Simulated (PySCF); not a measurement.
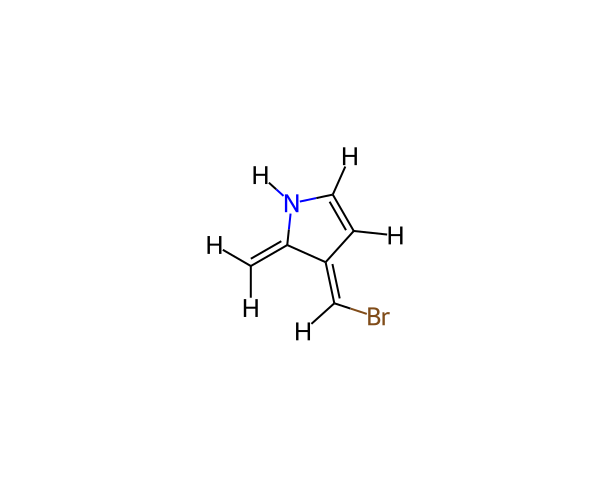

Simulated data, not a measurement (program: PySCF).

A structural formula.

**Give its SMILES.**

C=c1[nH]cc/c1=C\Br

**Give the formula, hydrogens included.**

C6H6BrN.

**An optimisation with GFN2-xTB gave a structure of which point group?**

Cs.

The PBE0/pcSseg-1 NMR shielding run behind this (14 atoms in its input) needed 42 s on one thread (processor not recorded).
